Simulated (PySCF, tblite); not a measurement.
# C₈H₁₂O₂: Lewis adducts

Wanted: Lewis adducts for C₈H₁₂O₂ (`CCCCCC#CC(=O)O`).

Programs: tblite 0.8.0 and PySCF 2.14.0, with routines of our own; each step states its level. All values are computed. Atoms count from 0.

### 1 The system as given

22 atoms, charge 0, multiplicity 1; geometry from: start built from the parent or by distance geometry.

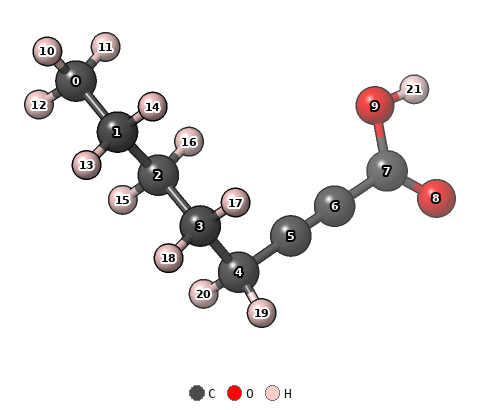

The starting geometry (carbon dark grey, oxygen red, hydrogen pink).

### 2 Geometry optimisation with GFN2-xTB

Job settings and geometry (Å):

```
{"job": {"kind": "relax", "xc": "GFN2-xTB", "basis": "xTB"}, "charge": 0, "multiplicity": 1}
C     -2.780100     1.621400    -1.049200
C     -2.257600     0.784400     0.066200
C     -1.084000    -0.126100    -0.383500
C     -0.555000    -0.959700     0.739500
C      0.555700    -1.929300     0.324200
C      1.781500    -1.213300    -0.053700
C      2.802700    -0.622900    -0.349500
C      4.018200     0.079500    -0.684800
O      5.126600    -0.434300    -0.630300
O      3.797300     1.334300    -1.091600
H     -3.620900     2.254500    -0.688500
H     -2.028800     2.273700    -1.456000
H     -3.195100     1.003100    -1.836800
H     -3.047600     0.157500     0.491100
H     -1.904400     1.448500     0.895500
H     -1.463400    -0.769100    -1.172400
H     -0.302900     0.513300    -0.801500
H     -0.192600    -0.335000     1.562000
H     -1.373300    -1.567100     1.186900
H      0.786700    -2.617900     1.140900
H      0.209100    -2.519200    -0.528500
H      4.707100     1.662500    -1.292600
```

Run with:

```console
$ OMP_NUM_THREADS=1 python redox_run.py task.json out
```

One launch serves the whole session: the jobs run in the order shown.

The log of the run:

```text
step      E/eV     max force
  0    -852.44924    1.625
  1    -852.54902    1.594
  2    -852.55250    2.164
  3    -852.57991    0.719
  4    -852.58521    0.556
  5    -852.59085    0.268
  6    -852.59701    0.238
  7    -852.60033    0.230
  8    -852.60263    0.131
  9    -852.60395    0.075
 10    -852.60472    0.079
 11    -852.60511    0.062
 12    -852.60530    0.032
 13    -852.60541    0.030
 14    -852.60550    0.023
 15    -852.60558    0.021
 16    -852.60565    0.018
 17    -852.60572    0.027
 18    -852.60579    0.029
 19    -852.60586    0.022
 20    -852.60592    0.018
 21    -852.60600    0.020
 22    -852.60608    0.023
 23    -852.60616    0.018
 24    -852.60626    0.023
 25    -852.60636    0.028
 26    -852.60648    0.028
 27    -852.60660    0.028
 28    -852.60672    0.024
 29    -852.60683    0.024
 30    -852.60694    0.023
 31    -852.60704    0.025
 32    -852.60712    0.019
 33    -852.60720    0.018
 34    -852.60727    0.018
 35    -852.60734    0.019
 36    -852.60742    0.018
 37    -852.60752    0.023
 38    -852.60763    0.024
 39    -852.60774    0.025
 40    -852.60784    0.021
 41    -852.60793    0.019
 42    -852.60802    0.019
 43    -852.60811    0.021
 44    -852.60821    0.025
 45    -852.60832    0.029
 46    -852.60847    0.034
 47    -852.60862    0.030
 48    -852.60877    0.025
 49    -852.60889    0.024
 50    -852.60899    0.028
 51    -852.60909    0.028
 52    -852.60919    0.024
 53    -852.60928    0.023
 54    -852.60938    0.021
 55    -852.60948    0.029
 56    -852.60959    0.029
 57    -852.60969    0.024
 58    -852.60979    0.029
 59    -852.60989    0.025
 60    -852.61000    0.023
 61    -852.61011    0.020
 62    -852.61021    0.027
 63    -852.61033    0.028
 64    -852.61048    0.025
 65    -852.61062    0.023
 66    -852.61073    0.024
 67    -852.61082    0.021
 68    -852.61091    0.020
 69    -852.61099    0.019
 70    -852.61107    0.019
 71    -852.61112    0.037
 72    -852.61117    0.018
 73    -852.61122    0.016
 74    -852.61129    0.016
 75    -852.61132    0.015
 76    -852.61136    0.014
 77    -852.61139    0.012
 78    -852.61142    0.013
 79    -852.61144    0.013
 80    -852.61147    0.016
 81    -852.61150    0.013
 82    -852.61152    0.010
```

Along the way: (not every step is listed)

```
step  energy from step 0 (eV)  largest force (eV/Å)
   0                   0.0000                1.6255
   1                  -0.0998                1.5939
   2                  -0.1033                2.1637
   3                  -0.1307                0.7185
   4                  -0.1360                0.5557
   5                  -0.1416                0.2677
   6                  -0.1478                0.2380
   7                  -0.1511                0.2297
   8                  -0.1534                0.1313
  14                  -0.1563                0.0226
  20                  -0.1567                0.0180
  26                  -0.1572                0.0279
  32                  -0.1579                0.0189
  38                  -0.1584                0.0241
  44                  -0.1590                0.0249
  50                  -0.1597                0.0282
  56                  -0.1603                0.0290
  62                  -0.1610                0.0269
  68                  -0.1617                0.0202
  74                  -0.1621                0.0158
  77                  -0.1621                0.0124
  78                  -0.1622                0.0127
  79                  -0.1622                0.0130
  80                  -0.1622                0.0157
  81                  -0.1623                0.0129
  82                  -0.1623                0.0097
```

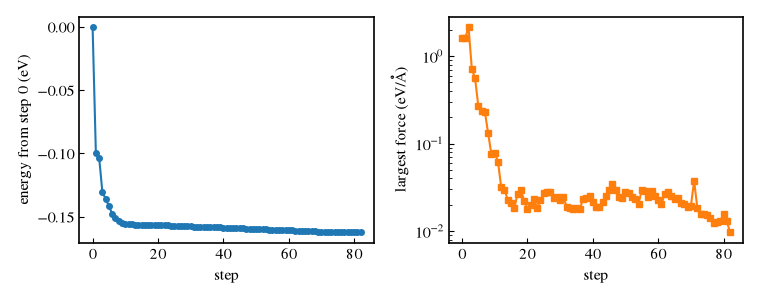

Energy and largest force along the relaxation.

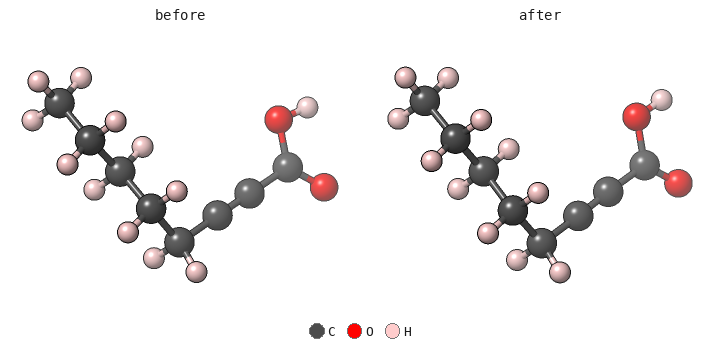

The geometry before (left) and after (right).

Close pairs (by a distance rule), those that changed most:

```
  bond  before (Å)  after (Å)  change (Å)
 C0–C1       1.489      1.523      +0.034
 C2–C3       1.495      1.526      +0.031
C1–H14       1.120      1.092      -0.027
 C4–C5       1.469      1.442      -0.027
C0–H10       1.113      1.087      -0.025
 C1–C2       1.552      1.527      -0.025
C3–H18       1.113      1.092      -0.021
 C7–O8       1.223      1.204      -0.019
```

The next job starts from the end point, and lists it.

### 3 Vibrational analysis with GFN2-xTB

Job settings and geometry (Å):

```
{"job": {"kind": "ir", "xc": "GFN2-xTB", "basis": "xTB"}, "charge": 0, "multiplicity": 1}
C     -2.672420     1.649510    -1.087209
C     -2.167349     0.804578     0.075475
C     -1.053066    -0.145539    -0.357182
C     -0.582696    -1.030625     0.793948
C      0.546786    -1.977242     0.368414
C      1.729880    -1.252648    -0.024664
C      2.694768    -0.608023    -0.344659
C      3.878506     0.097619    -0.739388
O      4.974185    -0.390849    -0.838574
O      3.623735     1.391793    -0.995194
H     -3.455147     2.327893    -0.756613
H     -1.861981     2.239756    -1.508575
H     -3.078239     1.015268    -1.872365
H     -2.996658     0.226184     0.490585
H     -1.793904     1.460424     0.865000
H     -1.414151    -0.774615    -1.174915
H     -0.207082     0.433678    -0.733947
H     -0.233667    -0.402068     1.616104
H     -1.420769    -1.628526     1.159430
H      0.806663    -2.647321     1.192872
H      0.220837    -2.589874    -0.477560
H      4.440950     1.839397    -1.263667
```

The log of the run:

```text
mode    cm-1     km/mol
  1      12.8      3.41
  2      33.7      0.24
  3      56.7      0.05
  4      90.9      1.34
  5     120.6      0.94
  6     126.1      1.15
  7     180.6      0.19
  8     189.6      2.55
  9     232.6      0.01
 10     307.5      0.15
 11     342.8      0.71
 12     396.9      0.38
 13     442.8     13.35
 14     519.2      2.08
 15     565.3      3.69
 16     597.2     94.27
 17     704.2    142.55
 18     717.4     66.94
 19     777.1      6.12
 20     824.3      3.10
 21     866.8      5.04
 22     943.4      3.74
 23     955.9      5.71
 24    1002.4      5.30
 25    1062.6     68.87
 26    1090.9    160.74
 27    1097.9     39.34
 28    1116.9     10.03
 29    1124.0      3.82
 30    1144.1     89.62
 31    1182.8      0.34
 32    1219.7      0.23
 33    1265.1    123.86
 34    1273.0     15.72
 35    1278.9      1.52
 36    1284.9      0.89
 37    1324.4     28.93
 38    1342.9      2.07
 39    1376.3      2.40
 40    1416.8      1.25
 41    1429.9      5.36
 42    1486.6      0.35
 43    1496.4      0.16
 44    1499.2      0.19
 45    1504.3      2.81
 46    1506.7      1.55
 47    1762.2    567.67
 48    2354.3    295.16
 49    2945.1     11.13
 50    2958.1      5.69
 51    2959.6     18.77
 52    2966.4     11.78
 53    2975.6     61.47
 54    2980.2     19.27
 55    2985.9     51.78
 56    2991.2     98.55
 57    3032.3     56.66
 58    3036.5     55.54
 59    3041.5     30.40
 60    3456.7     38.26
ZPE 478.367  H(298)-E 512.418  G(298)-E 378.016 kJ/mol  S 450.79 J/(mol K)
```

Hardware: 1 thread of Arm Neoverse V1, shared host.

The strongest bands and the atoms that carry them (share of the mass-weighted mode):

```
cm⁻¹  km/mol                                  atoms
 597    94.3                      H21 77 %, C7 11 %
 704   142.6                      C7 64 %, H21 11 %
1091   160.7             H20 29 %, O9 16 %, C7 11 %
1144    89.6                      H21 50 %, O9 12 %
1265   123.9  C7 37 %, H20 13 %, H21 12 %, H19 11 %
1762   567.7                       C7 62 %, O8 35 %
2354   295.2                       C5 50 %, C6 49 %
2991    98.5           H17 35 %, H16 22 %, H18 17 %
```

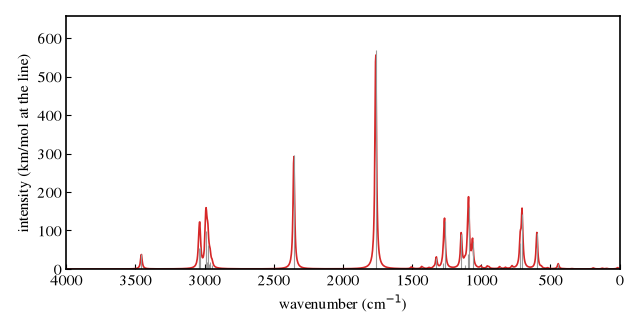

The infrared spectrum from these modes, unscaled. Lines are broadened to a width of 14 cm⁻¹ (Lorentzian).

### 4 Optimising the geometry at PBE0-D3(BJ)/ma-def2-SVP

The job, as its differences from that of step 3:

```diff
@@ -1,2 +1,2 @@
-{"job": {"kind": "ir", "xc": "GFN2-xTB", "basis": "xTB"}, "charge": 0, "multiplicity": 1}
+{"job": {"xc": "PBE0", "basis": "ma-def2-SVP", "d3": "d3bj", "grid": 1, "kind": "geom"}, "charge": 0, "multiplicity": 1}
 C     -2.672420     1.649510    -1.087209
```

The log of the run:

```text
step   0  E = -461.63815984  max force = 0.017807
step   1  E = -461.64036261  max force = 0.003126
step   2  E = -461.64039611  max force = 0.001885
step   3  E = -461.64045201  max force = 0.000669
step   4  E = -461.64043767  max force = 0.000390
step   5  E = -461.64043875  max force = 0.000202
step   6  E = -461.64044282  max force = 0.000231
step   7  E = -461.64044576  max force = 0.000112
step   8  E = -461.64044839  max force = 0.000053
step   9  E = -461.64045153  max force = 0.000046
optimisation converged
```

Run time: 4.9 min. Hardware: 1 thread of Arm Neoverse V1, shared host; peak memory 1.1 GiB.

The steps of the relaxation:

```
step  energy from step 0 (eV)  largest force component (eV/Å)
   0                   0.0000                          0.9157
   1                  -0.0599                          0.1607
   2                  -0.0609                          0.0969
   3                  -0.0624                          0.0344
   4                  -0.0620                          0.0201
   5                  -0.0620                          0.0104
   6                  -0.0621                          0.0119
   7                  -0.0622                          0.0058
   8                  -0.0623                          0.0027
   9                  -0.0624                          0.0024
```

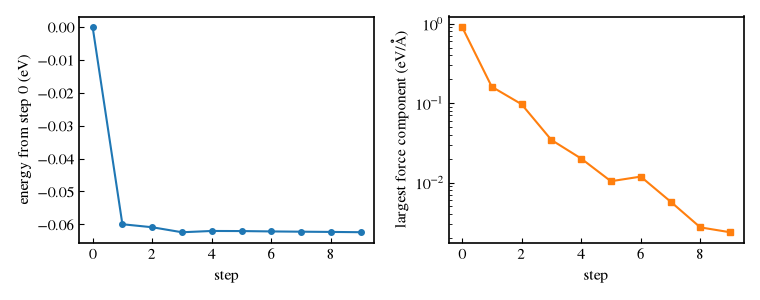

Energy and largest force along the relaxation.

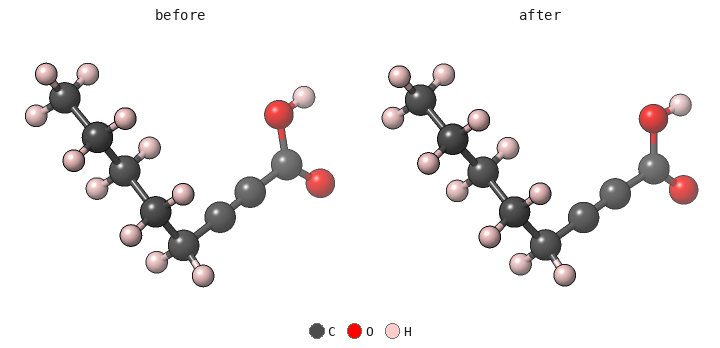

The geometry before (left) and after (right).

Close pairs (by a distance rule), those that changed most:

```
  bond  before (Å)  after (Å)  change (Å)
C0–H11       1.088      1.102      +0.014
C0–H12       1.088      1.102      +0.014
C0–H10       1.087      1.101      +0.013
C2–H15       1.093      1.106      +0.013
C2–H16       1.092      1.104      +0.012
C1–H14       1.092      1.104      +0.012
C1–H13       1.093      1.105      +0.012
 C4–C5       1.442      1.454      +0.012
```

The next job starts from the end point, and lists it.

```
                         at the end point                value
  point group (found at 0.08 Å tolerance)                   C1
rotational constants (GHz, main isotopes)  2.172, 0.476, 0.405
                        dipole moment (D)                 2.90
```

### 5 Single point (C₈H₁₂O₂): wB97X-D3(BJ)/ma-def2-SVP

Geometry: PBE0-D3(BJ)/ma-def2-SVP.

Job settings and geometry (Å):

```
{"job": {"kind": "sp", "xc": "wB97X", "basis": "ma-def2-SVP", "d3": "d3bj", "grid": 2}, "charge": 0, "multiplicity": 1}
C     -2.749400     1.615647    -1.228545
C     -2.262388     0.782067    -0.053800
C     -1.099040    -0.135150    -0.405391
C     -0.627796    -0.987154     0.763037
C      0.552093    -1.902266     0.422534
C      1.766142    -1.191857     0.056059
C      2.771142    -0.578361    -0.238575
C      4.008244     0.070931    -0.595850
O      5.046713    -0.505481    -0.803326
O      3.882703     1.403674    -0.674613
H     -3.581572     2.275729    -0.940068
H     -1.943659     2.252202    -1.628065
H     -3.103267     0.976492    -2.053486
H     -3.097163     0.176277     0.341876
H     -1.958452     1.448610     0.772605
H     -1.392277    -0.794934    -1.242705
H     -0.254498     0.470584    -0.779097
H     -0.345345    -0.337528     1.608630
H     -1.456589    -1.620574     1.121672
H      0.785120    -2.560723     1.276635
H      0.282075    -2.575912    -0.410214
H      4.753611     1.752494    -0.918595
```

The log of the run:

```text
coarse grid: 18304 points
cycle   1  E = -462.0921963323  dE =  1.746e+00  |g| = 9.217e-01  |ddm| = 9.382e+00
cycle   2  E = -462.0452135100  dE =  4.698e-02  |g| = 1.138e+00  |ddm| = 6.542e+00
cycle   3  E = -462.2717410918  dE = -2.265e-01  |g| = 1.431e-01  |ddm| = 4.242e+00
cycle   4  E = -462.2751328389  dE = -3.392e-03  |g| = 6.972e-02  |ddm| = 4.420e-01
cycle   5  E = -462.2760984350  dE = -9.656e-04  |g| = 1.174e-02  |ddm| = 2.577e-01
cycle   6  E = -462.2761385284  dE = -4.009e-05  |g| = 4.008e-03  |ddm| = 6.188e-02
cycle   7  E = -462.2761449815  dE = -6.453e-06  |g| = 2.017e-03  |ddm| = 2.420e-02
final grid: 176544 points
cycle   8  E = -462.3518758697  dE = -3.055e-05  |g| = 6.687e-03  |ddm| = 1.213e-01
cycle   9  E = -462.3518739348  dE =  1.935e-06  |g| = 7.714e-03  |ddm| = 2.432e-02
cycle  10  E = -462.3518851317  dE = -1.120e-05  |g| = 6.976e-04  |ddm| = 1.656e-02
cycle  11  E = -462.3518852279  dE = -9.615e-08  |g| = 3.400e-04  |ddm| = 1.442e-03
cycle  12  E = -462.3518852572  dE = -2.937e-08  |g| = 8.893e-05  |ddm| = 1.545e-03
cycle  13  E = -462.3518852607  dE = -3.485e-09  |g| = 3.511e-05  |ddm| = 3.515e-04
converged SCF energy = -462.3518852607
```

Run time: 28 s. Hardware: 1 thread of Arm Neoverse V1, shared host; peak memory 1.1 GiB.

### 6 Optimising the geometry with GFN2-xTB

This step treats C₈H₁₃O₂−, `CCCCCC#C[C@@H]([O-])O`.

Job settings and geometry (Å):

```
{"job": {"kind": "relax", "xc": "GFN2-xTB", "basis": "xTB"}, "charge": -1, "multiplicity": 1}
C     -2.733200     1.609500    -1.233800
C     -2.273100     0.790700    -0.076800
C     -1.081600    -0.142800    -0.402200
C     -0.630300    -0.972500     0.742400
C      0.548900    -1.906100     0.433900
C      1.755100    -1.193600     0.047300
C      2.771600    -0.572500    -0.249600
C      4.019700     0.079900    -0.590800
O      5.055700    -0.512300    -0.804600
O      3.873300     1.401000    -0.669300
H     -3.588500     2.271800    -0.946900
H     -1.952100     2.245500    -1.628200
H     -3.114400     0.978800    -2.036900
H     -3.089700     0.174400     0.333000
H     -1.965900     1.465500     0.773100
H     -1.398600    -0.793000    -1.221700
H     -0.253300     0.476800    -0.776100
H     -0.348900    -0.349000     1.605100
H     -1.458700    -1.614700     1.130100
H      0.794400    -2.557900     1.285500
H      0.274500    -2.563400    -0.405100
H      4.750600     1.757400    -0.919400
H      4.282100     0.162600     0.494100
```

The log of the run:

```text
step      E/eV     max force
  0    -868.25201    9.651
  1    -869.87022    5.659
  2    -870.05216    8.790
  3    -870.72634    1.742
  4    -870.85393    1.225
  5    -870.92075    0.772
  6    -870.96092    0.277
  7    -870.96606    0.245
  8    -870.97118    0.225
  9    -870.97593    0.254
 10    -870.98573    0.414
 11    -870.99618    0.426
 12    -871.00488    0.248
 13    -871.01006    0.169
 14    -871.01433    0.177
 15    -871.02002    0.335
 16    -871.02638    0.370
 17    -871.03213    0.239
 18    -871.03643    0.233
 19    -871.04032    0.201
 20    -871.04381    0.439
 21    -871.05093    0.405
 22    -871.05732    0.264
 23    -871.06462    0.215
 24    -871.06671    0.198
 25    -871.07277    0.289
 26    -871.07667    0.135
 27    -871.07835    0.147
 28    -871.08174    0.133
 29    -871.08317    0.226
 30    -871.08501    0.132
 31    -871.08660    0.157
 32    -871.08860    0.128
 33    -871.09010    0.125
 34    -871.09178    0.108
 35    -871.09301    0.170
 36    -871.09418    0.130
 37    -871.09544    0.104
 38    -871.09707    0.175
 39    -871.09804    0.143
 40    -871.09917    0.115
 41    -871.10042    0.064
 42    -871.10142    0.088
 43    -871.10187    0.200
 44    -871.10263    0.083
 45    -871.10326    0.051
 46    -871.10440    0.047
 47    -871.10476    0.041
 48    -871.10522    0.042
 49    -871.10553    0.043
 50    -871.10587    0.051
 51    -871.10621    0.037
 52    -871.10655    0.066
 53    -871.10686    0.063
 54    -871.10715    0.047
 55    -871.10736    0.033
 56    -871.10755    0.033
 57    -871.10773    0.029
 58    -871.10788    0.027
 59    -871.10800    0.025
 60    -871.10810    0.024
 61    -871.10821    0.026
 62    -871.10839    0.042
 63    -871.10864    0.051
 64    -871.10894    0.045
 65    -871.10926    0.048
 66    -871.10962    0.051
 67    -871.11007    0.046
 68    -871.11055    0.053
 69    -871.11096    0.053
 70    -871.11125    0.049
 71    -871.11147    0.037
 72    -871.11165    0.043
 73    -871.11185    0.027
 74    -871.11206    0.035
 75    -871.11221    0.031
 76    -871.11234    0.023
 77    -871.11250    0.022
 78    -871.11265    0.022
 79    -871.11277    0.024
 80    -871.11287    0.023
 81    -871.11297    0.024
 82    -871.11311    0.025
 83    -871.11332    0.036
 84    -871.11361    0.037
 85    -871.11395    0.040
 86    -871.11430    0.038
 87    -871.11468    0.045
 88    -871.11514    0.052
 89    -871.11566    0.059
 90    -871.11614    0.064
 91    -871.11651    0.052
 92    -871.11681    0.038
 93    -871.11711    0.034
 94    -871.11743    0.043
 95    -871.11780    0.043
 96    -871.11817    0.049
 97    -871.11851    0.052
 98    -871.11883    0.036
 99    -871.11909    0.033
100    -871.11925    0.025
101    -871.11940    0.025
102    -871.11954    0.026
103    -871.11967    0.024
104    -871.11978    0.025
105    -871.11987    0.024
106    -871.11996    0.024
107    -871.12006    0.025
108    -871.12018    0.026
109    -871.12030    0.026
110    -871.12041    0.023
111    -871.12053    0.024
112    -871.12066    0.025
113    -871.12083    0.027
114    -871.12104    0.036
115    -871.12127    0.031
116    -871.12150    0.039
117    -871.12169    0.031
118    -871.12186    0.028
119    -871.12198    0.022
120    -871.12207    0.018
121    -871.12213    0.021
122    -871.12219    0.026
123    -871.12228    0.027
124    -871.12240    0.025
125    -871.12255    0.027
126    -871.12273    0.031
127    -871.12293    0.029
128    -871.12315    0.030
129    -871.12335    0.030
130    -871.12351    0.034
131    -871.12368    0.029
132    -871.12385    0.035
133    -871.12401    0.032
134    -871.12411    0.022
135    -871.12416    0.017
136    -871.12420    0.013
137    -871.12422    0.008
```

Hardware: 1 thread of Arm Neoverse V1, shared host.

Along the way: (not every step is listed)

```
step  energy from step 0 (eV)  largest force (eV/Å)
   0                   0.0000                9.6512
   1                  -1.6182                5.6587
   2                  -1.8001                8.7902
   3                  -2.4743                1.7417
   4                  -2.6019                1.2249
   5                  -2.6687                0.7723
   6                  -2.7089                0.2774
   7                  -2.7140                0.2451
   8                  -2.7192                0.2250
  20                  -2.7918                0.4394
  32                  -2.8366                0.1276
  44                  -2.8506                0.0832
  56                  -2.8555                0.0334
  68                  -2.8585                0.0528
  80                  -2.8609                0.0230
  92                  -2.8648                0.0377
 104                  -2.8678                0.0247
 116                  -2.8695                0.0388
 128                  -2.8711                0.0296
 132                  -2.8718                0.0351
 133                  -2.8720                0.0323
 134                  -2.8721                0.0220
 135                  -2.8721                0.0170
 136                  -2.8722                0.0133
 137                  -2.8722                0.0079
```

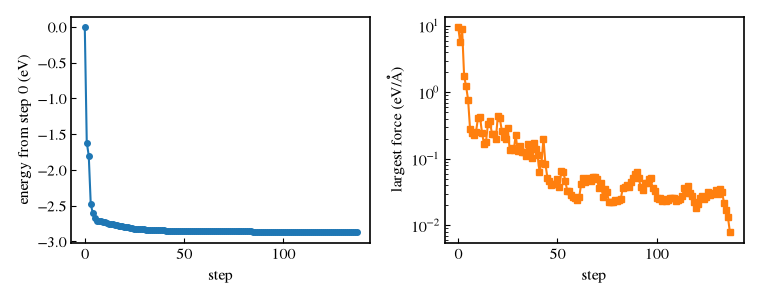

Energy and largest force along the relaxation.

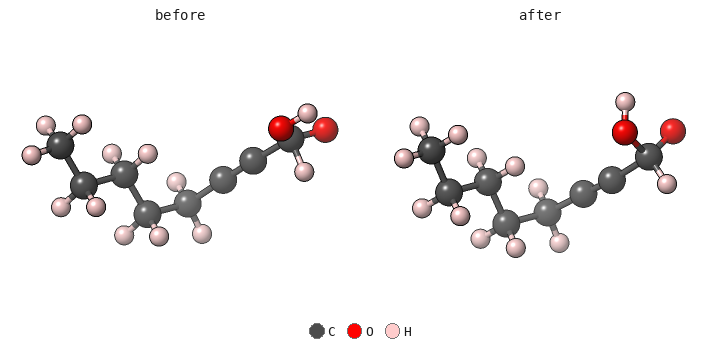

Before and after, at one scale.

Distances of close pairs at the start and the end, largest changes first:

```
  bond  before (Å)  after (Å)  change (Å)
 C7–O9       1.332      1.512      +0.181
 C7–O8       1.212      1.278      +0.065
 C6–C7       1.449      1.504      +0.055
 C2–C3       1.484      1.526      +0.042
C1–H14       1.128      1.093      -0.035
 C0–C1       1.490      1.524      +0.034
C0–H10       1.119      1.089      -0.030
 C5–C6       1.228      1.202      -0.025
```

The end geometry stands in the next job.

[end of part 1 of 3]
